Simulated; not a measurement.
BNH3Cl3: geometry relaxation

The run: geometry relaxation of BNH3Cl3. Method and program: RKS CAM-B3LYP-D4/def2-SVP.

It belongs to a series of runs on one base structure; here: end point A relaxed. Figures and captions count atoms from 1; the log counts them from 0 in places.

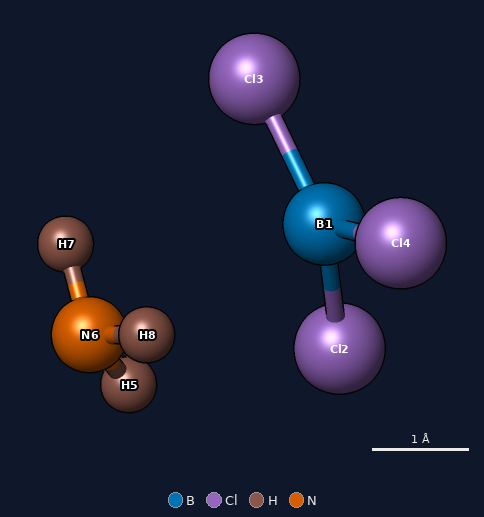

*The input geometry (ball-and-stick view, seen at a tilt; atoms are numbered from 1 in the order of the input).*

Bond lengths as drawn: B–Cl 1.74 to 1.82 Å and H–N 1.02 Å.

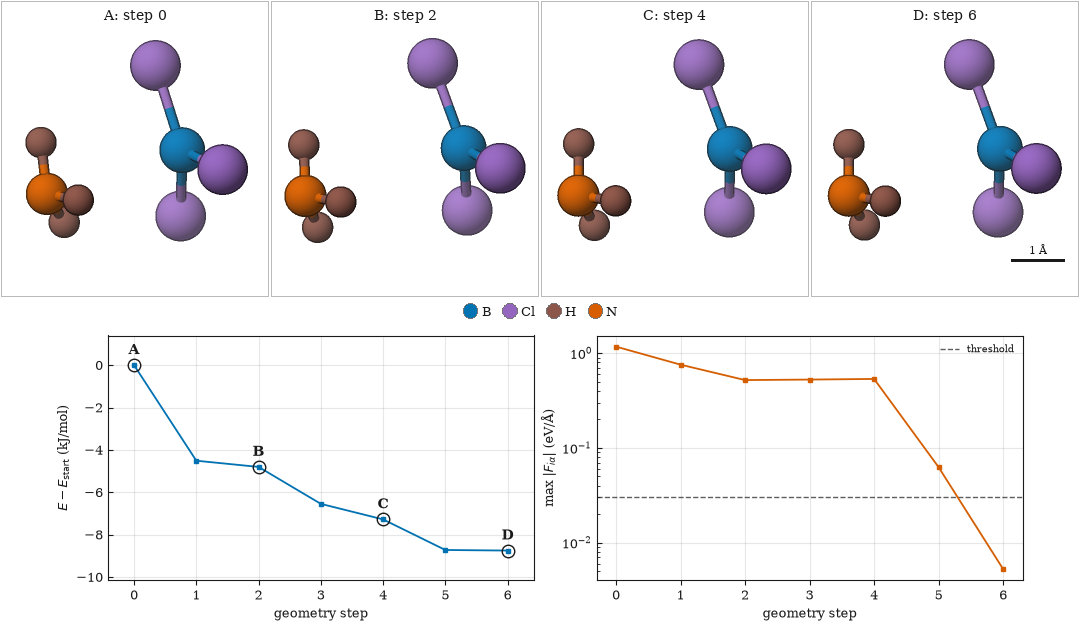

*Frames of the relaxation (ball-and-stick view, seen at a tilt) above the curves, on which the letters mark them (the first geometry is step 0 here and step 1 in the log).*

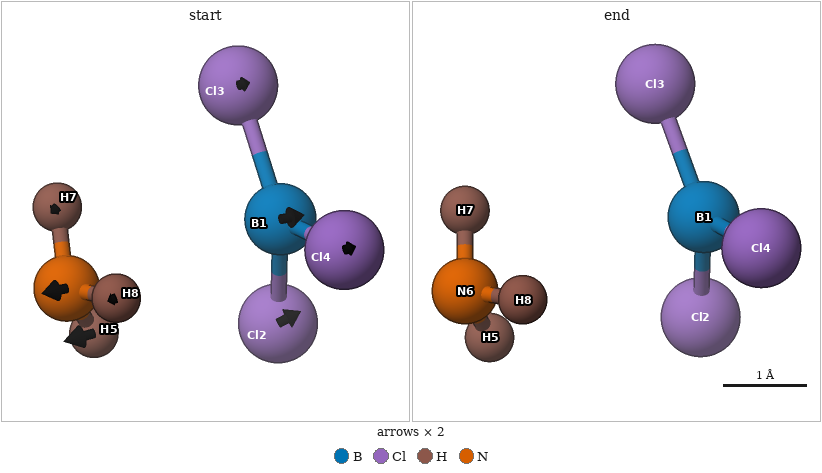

*Before (left) and after (right) the relaxation, at one scale (ball-and-stick view, seen at a tilt). The black arrows give the displacements, magnified 2 times.*

H5 moves most after the best rigid fit: 0.21 Å. Largest moves by element: H 0.21 Å, N 0.17 Å, B 0.17 Å, Cl 0.16 Å. Among the contacts that change: B1–Cl2 1.818 → 1.744 Å, B1–Cl3 1.737 → 1.744 Å. Among the angles that change: H5–N6–H7 111.9° → 107.8°, H7–N6–H8 111.3° → 107.8°. Over 6 geometry steps the energy falls by 8.75 kJ/mol. The largest force component goes from 1.2 to 0.0053 eV/Å. (Atoms are counted from 1 in the order of the input.)

The input that produced these results follows, with the program's output.

Input
```yaml
crystal:
  periodic: [false, false, false]
  atoms:
    - { symbol: B, position_ang: [0.568733, 0.59748, -0.983282] }
    - { symbol: Cl, position_ang: [2.065824, 0.829881, 0.022432] }
    - { symbol: Cl, position_ang: [0.466726, -0.774606, -2.043217] }
    - { symbol: Cl, position_ang: [-0.607232, 1.87341, -1.055718] }
    - { symbol: H, position_ang: [0.236589, -0.433268, 1.430385] }
    - { symbol: "N", position_ang: [-0.706669, -0.733258, 1.197341] }
    - { symbol: H, position_ang: [-0.711507, -1.413691, 0.443823] }
    - { symbol: H, position_ang: [-1.312565, 0.054153, 0.988236] }
basis:
  gaussian: { orbitals: def2-SVP }
hamiltonian:
  xc: cam_b3lyp
  dispersion: d4
relax:
  f_tol: 0.03
  max_steps: 50
```

Command:
```bash
dft run input.yaml --threads 2 --pin off --max-ram 3072MiB --backend cpu --events-out ev --progress --plain --runs-dir out
```

The program's output
```
The last accepted step is kept in [file] (removed where the run ends without a failure and the disk answers)
Engine: dft, x86_64-unknown-linux-gnu
Functional definition: CAM-B3LYP
  parameter alpha = 0.19
  parameter beta = 0.46
  parameter omega = 0.33/bohr
  parameter ac = 0.81
  exchange = (1 - alpha - beta)*b88_x + beta*b88_x_sr(omega) + alpha*exact_x + beta*exact_x_lr(omega)
  correlation = (1 - ac)*vwn5_c + ac*lyp_c
1007 factors; integrals over basis functions are off by at most 3.3e-4 eV
301 factors; integrals over basis functions are off by at most 6.4e-7 eV
mean field evaluation 1: about -39768.4753 eV, gradient 4.6e1 eV
mean field evaluation 2: about -39766.0157 eV, gradient 5.5e1 eV
mean field evaluation 4: about -39772.7738 eV, gradient 1.1e0 eV
mean field evaluation 8: about -39772.8170 eV, gradient 2.0e-2 eV
mean field evaluation 16: about -39772.8170 eV, gradient 2.2e-5 eV
mean field -39772.81697195 eV, -1461.6240647355 hartree, gradient 2.2e-5 eV, S^2 0.000000; 0 other end points of the search recorded, 0 dependent functions left out
the calculation of the forces begins
reference -39772.81708539 eV, -1461.6240689044 hartree; 33, 33 occupied and 64, 64 virtual orbitals, 1007 factors
relax step   1: F+E_penalty+E_count = -39773.02349111 eV  Δ(F+E_penalty+E_count) = +0.000e0 eV  max|allowed force component| = 1.173e0 eV/Å  Δτ_max = 0.0000 Å  (27 SCF iters, accepted)
these checks for a lower state are left out or cut short: starts, cluster_reference, orbital_swaps, neighbouring_geometries, increment
1007 factors; integrals over basis functions are off by at most 3.2e-4 eV
301 factors; integrals over basis functions are off by at most 7.1e-7 eV
mean field -39772.87179980 eV, -1461.6260796218 hartree, gradient 1.9e-5 eV, S^2 0.000000; 0 other end points of the search recorded, 0 dependent functions left out
the calculation of the forces begins
reference -39772.87191632 eV, -1461.6260839039 hartree; 33, 33 occupied and 64, 64 virtual orbitals, 1007 factors
relax step   2: F+E_penalty+E_count = -39773.07023135 eV  Δ(F+E_penalty+E_count) = -4.674e-2 eV  max|allowed force component| = 7.567e-1 eV/Å  Δτ_max = 0.1923 Å  (31 SCF iters, accepted)
these checks for a lower state are left out or cut short: starts, cluster_reference, orbital_swaps, neighbouring_geometries, increment
1007 factors; integrals over basis functions are off by at most 3.2e-4 eV
301 factors; integrals over basis functions are off by at most 7.5e-7 eV
mean field -39772.88439098 eV, -1461.6265423393 hartree, gradient 1.3e-5 eV, S^2 0.000000; 0 other end points of the search recorded, 0 dependent functions left out
the calculation of the forces begins
reference -39772.88451043 eV, -1461.6265467288 hartree; 33, 33 occupied and 64, 64 virtual orbitals, 1007 factors
relax step   3: F+E_penalty+E_count = -39773.07326655 eV  Δ(F+E_penalty+E_count) = -3.035e-3 eV  max|allowed force component| = 5.203e-1 eV/Å  Δτ_max = 0.1858 Å  (31 SCF iters, accepted)
these checks for a lower state are left out or cut short: starts, cluster_reference, orbital_swaps, neighbouring_geometries, increment
1007 factors; integrals over basis functions are off by at most 3.2e-4 eV
301 factors; integrals over basis functions are off by at most 7.3e-7 eV
mean field evaluation 32: about -39772.8565 eV, gradient 2.4e-2 eV
mean field -39772.89715289 eV, -1461.6270113308 hartree, gradient 6.3e-6 eV, S^2 0.000000; 0 other end points of the search recorded, 0 dependent functions left out
the calculation of the forces begins
reference -39772.89727071 eV, -1461.6270156605 hartree; 33, 33 occupied and 64, 64 virtual orbitals, 1007 factors
relax step   4: F+E_penalty+E_count = -39773.09133527 eV  Δ(F+E_penalty+E_count) = -1.807e-2 eV  max|allowed force component| = 5.267e-1 eV/Å  Δτ_max = 0.0933 Å  (32 SCF iters, accepted)
these checks for a lower state are left out or cut short: starts, cluster_reference, orbital_swaps, neighbouring_geometries, increment
1007 factors; integrals over basis functions are off by at most 3.6e-4 eV
301 factors; integrals over basis functions are off by at most 7.4e-7 eV
mean field -39772.90217576 eV, -1461.6271959180 hartree, gradient 7.0e-6 eV, S^2 0.000000; 0 other end points of the search recorded, 0 dependent functions left out
the calculation of the forces begins
reference -39772.90229245 eV, -1461.6272002062 hartree; 33, 33 occupied and 64, 64 virtual orbitals, 1007 factors
relax step   5: F+E_penalty+E_count = -39773.09893426 eV  Δ(F+E_penalty+E_count) = -7.599e-3 eV  max|allowed force component| = 5.348e-1 eV/Å  Δτ_max = 0.0747 Å  (32 SCF iters, accepted)
these checks for a lower state are left out or cut short: starts, cluster_reference, orbital_swaps, neighbouring_geometries, increment
1007 factors; integrals over basis functions are off by at most 3.3e-4 eV
301 factors; integrals over basis functions are off by at most 7.1e-7 eV
mean field -39772.91584596 eV, -1461.6276982886 hartree, gradient 6.1e-6 eV, S^2 0.000000; 0 other end points of the search recorded, 0 dependent functions left out
the calculation of the forces begins
reference -39772.91596195 eV, -1461.6277025508 hartree; 33, 33 occupied and 64, 64 virtual orbitals, 1007 factors
relax step   6: F+E_penalty+E_count = -39773.11390038 eV  Δ(F+E_penalty+E_count) = -1.497e-2 eV  max|allowed force component| = 6.260e-2 eV/Å  Δτ_max = 0.0314 Å  (32 SCF iters, accepted)
these checks for a lower state are left out or cut short: starts, cluster_reference, orbital_swaps, neighbouring_geometries, increment
1007 factors; integrals over basis functions are off by at most 3.3e-4 eV
301 factors; integrals over basis functions are off by at most 7.1e-7 eV
mean field -39772.91659803 eV, -1461.6277259263 hartree, gradient 2.6e-5 eV, S^2 0.000000; 0 other end points of the search recorded, 0 dependent functions left out
the calculation of the forces begins
reference -39772.91671419 eV, -1461.6277301952 hartree; 33, 33 occupied and 64, 64 virtual orbitals, 1007 factors
relax step   7: F+E_penalty+E_count = -39773.11417744 eV  Δ(F+E_penalty+E_count) = -2.771e-4 eV  max|allowed force component| = 5.257e-3 eV/Å  Δτ_max = 0.0096 Å  (25 SCF iters, accepted)
1007 factors; integrals over basis functions are off by at most 3.3e-4 eV
301 factors; integrals over basis functions are off by at most 7.1e-7 eV
mean field evaluation 64: about -39772.8748 eV, gradient 3.0e-1 eV
mean field -39772.91659803 eV, -1461.6277259263 hartree, gradient 2.6e-5 eV, S^2 0.000000; 1 other end points of the search recorded, 0 dependent functions left out
the calculation of the forces begins
reference -39772.91671419 eV, -1461.6277301952 hartree; 33, 33 occupied and 64, 64 virtual orbitals, 1007 factors
Total energy: -39773.11429360 eV, -1461.6349911048 hartree
Atom 0 at     0.668066     0.677798    -1.090816 Å, force    -0.004433    -0.003533     0.004996 eV/Å
Atom 1 at     2.098820     0.896585    -0.117802 Å, force     0.002266     0.001239    -0.000784 eV/Å
Atom 2 at     0.508955    -0.734966    -2.101114 Å, force     0.001423     0.000989    -0.003120 eV/Å
Atom 3 at    -0.565790     1.910236    -1.115572 Å, force     0.001014     0.002093    -0.002723 eV/Å
Atom 4 at     0.135416    -0.532277     1.579624 Å, force    -0.000989    -0.001398     0.002546 eV/Å
Atom 5 at    -0.804234    -0.815977     1.312988 Å, force     0.005257     0.003212    -0.002780 eV/Å
Atom 6 at    -0.727416    -1.420144     0.498444 Å, force    -0.001686    -0.002919     0.000381 eV/Å
Atom 7 at    -1.313916     0.018847     1.034248 Å, force    -0.002851     0.000316     0.001483 eV/Å
Dipole moment:     0.132430     0.134359    -0.215821 e Å
```

Trajectory as extended XYZ (Å, eV, eV/Å), 7 frames, from step=1 to step=7
```
8
Properties=species:S:1:pos:R:3:forces:R:3 step=1 energy=-39773.02349
B     0.5687    0.5975   -0.9833    1.1731   0.2220   0.6769
Cl    2.0658    0.8299    0.0224   -0.9964  -0.1347  -0.7250
Cl    0.4667   -0.7746   -2.0432    0.0064  -0.1097  -0.0854
Cl   -0.6072    1.8734   -1.0557   -0.0855   0.1128  -0.0033
H     0.2366   -0.4333    1.4304   -0.2086  -0.0601  -0.0714
N    -0.7067   -0.7333    1.1973   -0.0446  -0.0632   0.1281
H    -0.7115   -1.4137    0.4438    0.0427   0.1031   0.0719
H    -1.3126    0.0542    0.9882    0.1128  -0.0701   0.0081
8
Properties=species:S:1:pos:R:3:forces:R:3 step=2 energy=-39773.07023
B     0.6745    0.6894   -1.1149    0.4799  -0.0877   0.7567
Cl    2.1339    0.9044   -0.1038   -0.7144  -0.0590  -0.6191
Cl    0.5006   -0.7548   -2.0787    0.0715   0.1826  -0.0404
Cl   -0.5783    1.9037   -1.0869    0.1574  -0.0296  -0.1199
H     0.1508   -0.5182    1.5647   -0.0472   0.0353  -0.1486
N    -0.7830   -0.7939    1.2770   -0.1590  -0.1608   0.2620
H    -0.7503   -1.4459    0.5004    0.0830   0.1155  -0.0249
H    -1.3484    0.0154    1.0423    0.1287   0.0038  -0.0658
8
Properties=species:S:1:pos:R:3:forces:R:3 step=3 energy=-39773.07327
B     0.7143    0.7160   -1.1433    0.2695   0.1507  -0.1072
Cl    2.2108    0.9900   -0.2496   -0.5203  -0.1481  -0.1675
Cl    0.5564   -0.7095   -2.1569   -0.0351   0.2616   0.2972
Cl   -0.5268    1.9587   -1.1613    0.2074  -0.3326   0.0759
H     0.0720   -0.5977    1.6915   -0.0369   0.0440  -0.1593
N    -0.8538   -0.8526    1.3576   -0.1233  -0.0882   0.1060
H    -0.7888   -1.4803    0.5611    0.1004   0.1017  -0.0063
H    -1.3842   -0.0246    1.1009    0.1382   0.0109  -0.0388
8
Properties=species:S:1:pos:R:3:forces:R:3 step=4 energy=-39773.09133
B     0.6908    0.6981   -1.1207    0.3288   0.0459   0.2367
Cl    2.1685    0.9465   -0.1788   -0.5267  -0.1009  -0.3017
Cl    0.5269   -0.7330   -2.1138    0.0041   0.1830   0.1200
Cl   -0.5533    1.9284   -1.1209    0.1457  -0.1643  -0.0095
H     0.1111   -0.5587    1.6295   -0.0231   0.0440  -0.1447
N    -0.8177   -0.8216    1.3138   -0.1413  -0.1221   0.1767
H    -0.7650   -1.4587    0.5251    0.0892   0.0986  -0.0239
H    -1.3614   -0.0009    1.0657    0.1234   0.0159  -0.0538
8
Properties=species:S:1:pos:R:3:forces:R:3 step=5 energy=-39773.09893
B     0.6679    0.6760   -1.0859    0.1542   0.0498   0.0340
Cl    2.1214    0.9102   -0.1335   -0.2073  -0.0457  -0.1025
Cl    0.5092   -0.7403   -2.0955   -0.0054   0.0639   0.0582
Cl   -0.5665    1.9113   -1.1062    0.0493  -0.0709   0.0079
H     0.1399   -0.5296    1.5844   -0.5348  -0.1558  -0.1707
N    -0.8128   -0.8213    1.3186    0.2503   0.2799  -0.4909
H    -0.7316   -1.4308    0.4897   -0.0311   0.3745   0.4943
H    -1.3276    0.0246    1.0286    0.3248  -0.4958   0.1697
8
Properties=species:S:1:pos:R:3:forces:R:3 step=6 energy=-39773.11390
B     0.6645    0.6735   -1.0830    0.0104   0.0107  -0.0173
Cl    2.0998    0.8955   -0.1162   -0.0153  -0.0050  -0.0031
Cl    0.5055   -0.7380   -2.0960    0.0010   0.0059   0.0085
Cl   -0.5682    1.9078   -1.1094    0.0064  -0.0074   0.0035
H     0.1362   -0.5281    1.5738    0.0626   0.0153   0.0276
N    -0.8016   -0.8129    1.3078   -0.0275  -0.0243   0.0350
H    -0.7244   -1.4170    0.4951    0.0025  -0.0499  -0.0466
H    -1.3118    0.0194    1.0279   -0.0402   0.0547  -0.0077
8
Properties=species:S:1:pos:R:3:forces:R:3 step=7 energy=-39773.11418
B     0.6681    0.6778   -1.0908   -0.0044  -0.0035   0.0050
Cl    2.0988    0.8966   -0.1178    0.0023   0.0012  -0.0008
Cl    0.5090   -0.7350   -2.1011    0.0014   0.0010  -0.0031
Cl   -0.5658    1.9102   -1.1156    0.0010   0.0021  -0.0027
H     0.1354   -0.5323    1.5796   -0.0010  -0.0014   0.0025
N    -0.8042   -0.8160    1.3130    0.0053   0.0032  -0.0028
H    -0.7274   -1.4201    0.4984   -0.0017  -0.0029   0.0004
H    -1.3139    0.0188    1.0342   -0.0029   0.0003   0.0015
```

Results in brief

| quantity | value |
| --- | --- |
| outcome | converged |
| total energy | −39773.1143 eV |
| mean-field energy | −39772.9167 eV |
| largest force (length of the vector) at the end | 0.008 eV/Å |
| hardware | 2 threads of AMD EPYC (Zen 5), 16 GiB of memory available, shared host |
| wall time | 7.4 s (CPU time 14 s) |
| peak memory | 0.27 GiB |
